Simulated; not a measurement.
# Band structure of 2H-VSe₂ monolayer by spin

2H-VSe₂ monolayer; a = 3.294 Å in the plane. A PBE calculation by the program (a plane-wave cutoff of 420 eV and 18 × 18 × 1 k-points). The cell of 3 atoms carries a moment of 1.00 μB. Zero is the Fermi level, the same for both spins.

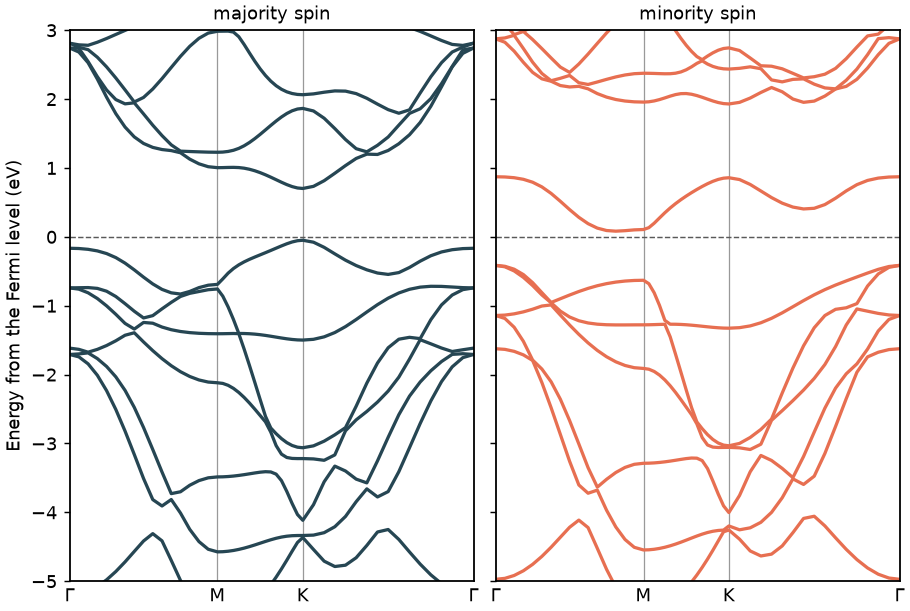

The majority spin has a gap of 0.75 eV at the Fermi level on these lines, from −0.05 to 0.70 eV. The minority spin has a gap of 0.50 eV at the Fermi level on these lines, from −0.41 to 0.08 eV. The bands are those of this one magnetic state; whether another order of the moments lies lower isn't tested here. The run leaves out spin–orbit coupling, which splits some of these bands by up to a few tenths of an eV.

Measured cost: 43 s on 2 threads of Arm Neoverse V1, shared host (SCF, bands and DOS, PBE-D3(BJ), spin-polarised, VSe2, 3 atoms, k-mesh 18×18×1, cutoff 420 eV).
